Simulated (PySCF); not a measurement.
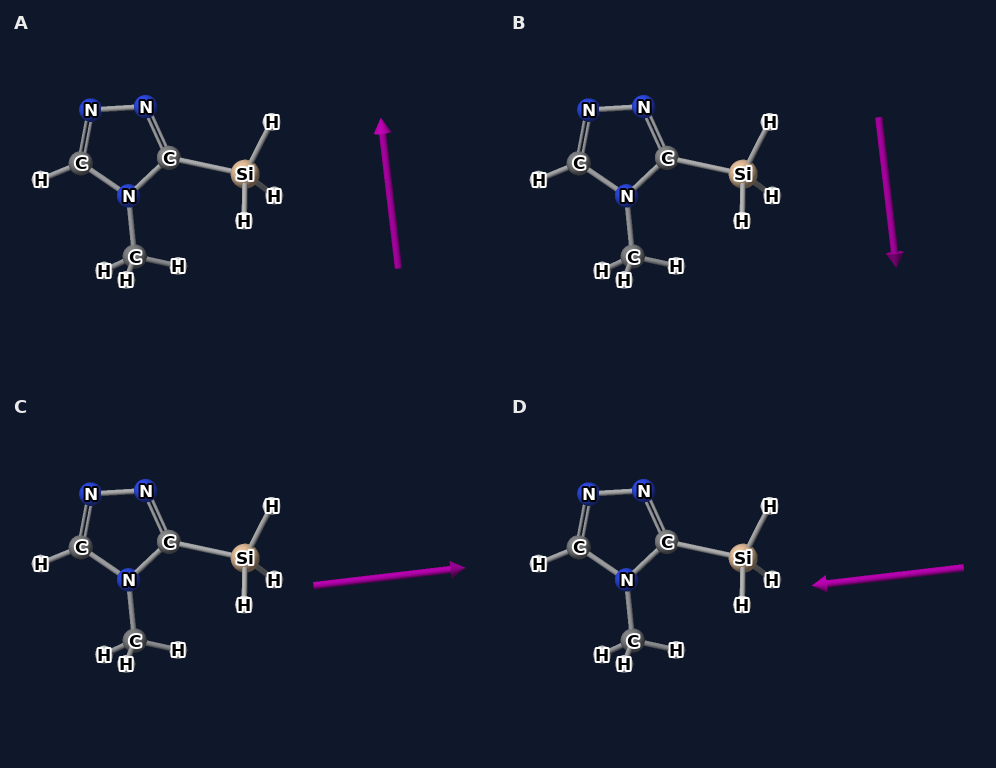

The same molecule four times, each with an arrow. Computed geometry: GFN2-xTB optimisation. No frequency run is at hand to confirm it as a minimum. Properties computed with CAM-B3LYP/def2-SVPD, gas phase (PySCF 2.14.0).

Question: Which arrow points along the dipole moment, from the negative to the positive end?

Answer: B. The dipole moment is 5.79 D.

The geometry is semi-empirical. Around Si such bond lengths and angles can be off by a tenth of an ångström or more and by several degrees, and values that hang on the shape move with them.

Timing: the TDDFT CAM-B3LYP/def2-SVPD run behind this (14 atoms in its input) took 38 s of wall time on one thread (processor not recorded).
